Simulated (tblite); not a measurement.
**Run report: C2H8ClPSi2, frequency calculation**

C2H8ClPSi2, computed with GFN2-xTB harmonic vibrations, gas phase (tblite 0.8.0).

It belongs to a series of runs on one base structure; here: H on Si replaced by vinyl.

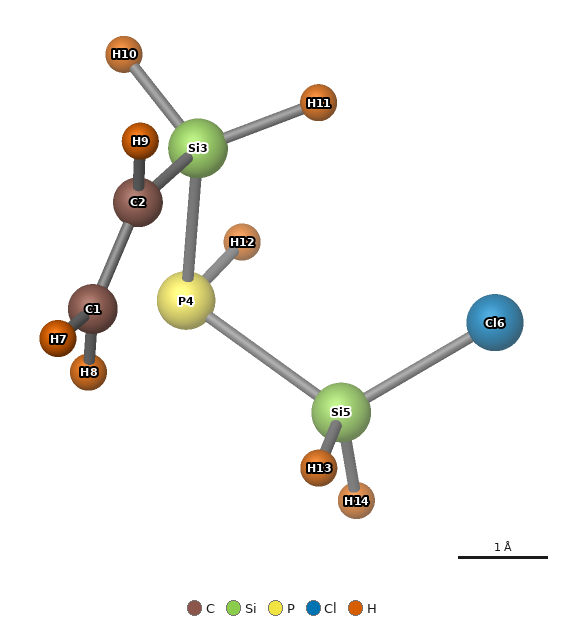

*The structure as given in the input (ball-and-stick view, seen at a tilt; atoms are numbered from 1 in the order of the input).*

Bond lengths as drawn: Cl–Si 2.02 Å, C–C 1.32 Å, C–H 1.08 Å, C–Si 1.88 Å, H–P 1.38 Å, H–Si 1.46 to 1.47 Å and P–Si 2.23 to 2.24 Å.

The input
```
{"job": {"kind": "ir", "xc": "GFN2-xTB", "basis": "xTB"}, "charge": 0, "multiplicity": 1}
C      1.818257    -1.268084    -0.231266
C      1.961074     0.004830     0.100045
Si     0.640915     1.012127     0.989106
P     -1.147306    -0.324584     1.221804
Si    -2.097862    -0.269148    -0.797098
Cl    -2.357128     1.591695    -1.537907
H      2.586931    -1.835872    -0.733360
H      0.907444    -1.804684    -0.002595
H      2.889279     0.508034    -0.138287
H      1.058412     1.364292     2.351425
H      0.369992     2.246492     0.239391
H     -1.950775     0.652916     1.771949
H     -1.258168    -1.004495    -1.738008
H     -3.421744    -0.873993    -0.677291
```

The first line tells a small driver script what to run in tblite; the rest is the geometry in Å.

Run as:
```bash
OMP_NUM_THREADS=1 python <driver script> task.json out
```

Log
```
mode    cm-1     km/mol
  1      19.3      0.91
  2      51.1      1.45
  3      73.5      0.72
  4      97.8      0.94
  5     128.5      2.73
  6     155.5      3.03
  7     346.6      4.22
  8     377.7     11.05
  9     417.5     12.24
 10     425.9     21.48
 11     482.6     74.97
 12     503.0      5.60
 13     535.6    114.62
 14     571.2      7.89
 15     586.3     37.26
 16     615.2    172.30
 17     650.5     89.62
 18     682.0    392.93
 19     728.5    208.88
 20     758.8    132.72
 21     762.4    177.78
 22     783.9    215.80
 23     919.0     13.07
 24     998.2     14.74
 25    1023.6     14.60
 26    1262.4      4.12
 27    1410.8      4.68
 28    1665.3      8.92
 29    2192.9    257.63
 30    2212.2    188.32
 31    2261.4    228.42
 32    2269.7     69.66
 33    2341.4    121.06
 34    3039.9     21.23
 35    3052.2     36.32
 36    3084.1     71.12
```

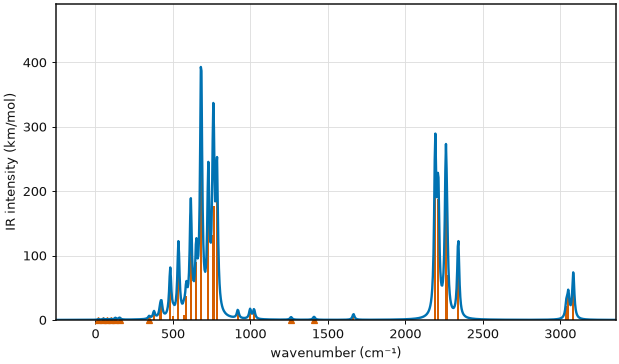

*Harmonic infrared spectrum, unscaled: sticks (degenerate modes added up, dark ones marked on the axis) with a Lorentzian envelope of 16 cm⁻¹ full width, scaled to the tallest stick.*

36 modes from 19 to 3084 cm⁻¹, none imaginary. The strongest line is at 682 cm⁻¹ (393 km/mol).

Results in brief

```csv
quantity,value
outcome,converged
total energy,−514.1848 eV
zero-point energy,53.5890 kcal/mol
hardware,"1 CPU thread, shared host"
wall time,1.1 s
peak memory,0.18 GiB
```

Hardware used: one thread of Arm Neoverse N1. The machine was shared with other jobs.
